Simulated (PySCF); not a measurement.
## Electronic structure of PS (charge −1, triplet) in real space

```xyz
2

P     0.0000    0.0000   -1.0306
S     0.0000    0.0000    0.9984
```

Method: PySCF 2.14.0, PBE0/def2-SVPD, non-relativistic Hamiltonian with scalar-relativistic core potentials where named, at a bond length of 2.029 Å.

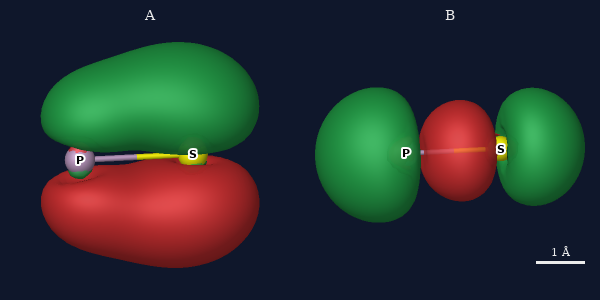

Figure 1. Two frontier β-spin orbitals, each drawn at the value that holds 80 % of its norm (green and red are the two phases), in no order; of a degenerate pair one member is drawn.

> Label each orbital by symmetry, say whether it is occupied, and order them by energy.

Orbital B: σ, occupied in this spin, −2.56 eV; shared between the atoms (P 55 %, S 45 %).
Orbital A: π, occupied in this spin, −1.74 eV; mainly on S (80 %).

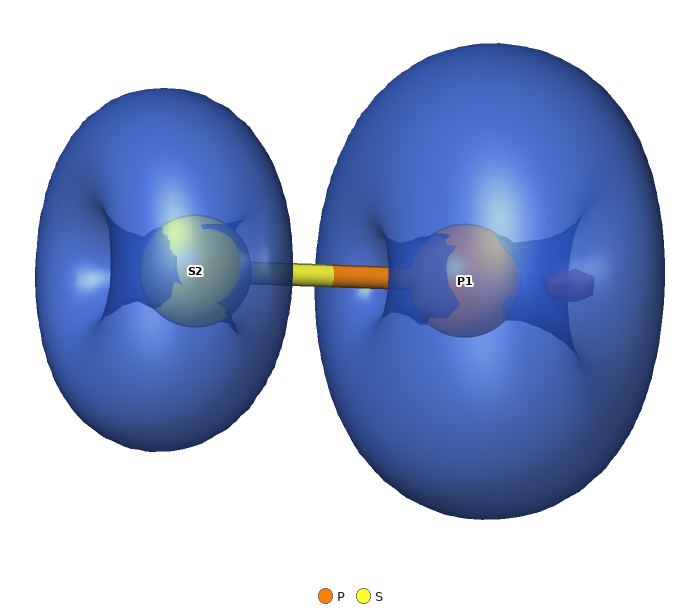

Figure 2. Isosurfaces of the spin density (α minus β) at +0.03 (blue) and −0.03 e/Å³ (red), seen from one side.

> Where is the unpaired spin?

The unpaired spin (2 electrons) lies mostly on P1 (about 1.4) and S2 (about 0.6), in electrons by Hirshfeld's partition.

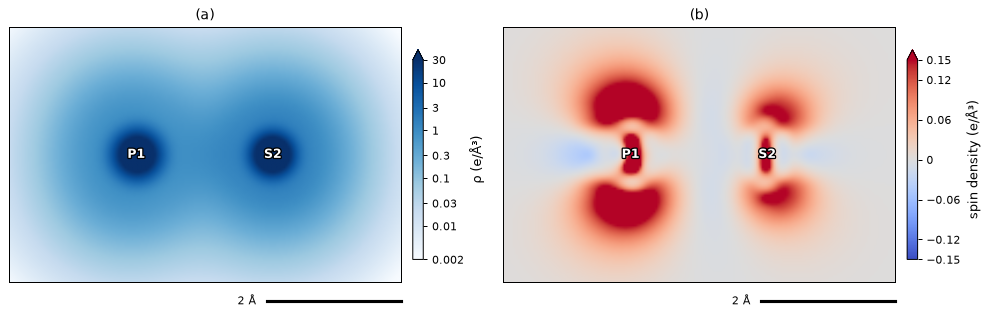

Figure 3. (a) total electron density; (b) spin density (α minus β) on a plane that holds the molecular axis.

> What do the fields say about this system?

The plane passes through P and S nuclei.
P–S (2.03 Å): ρ is about 0.99 e/Å³ halfway.
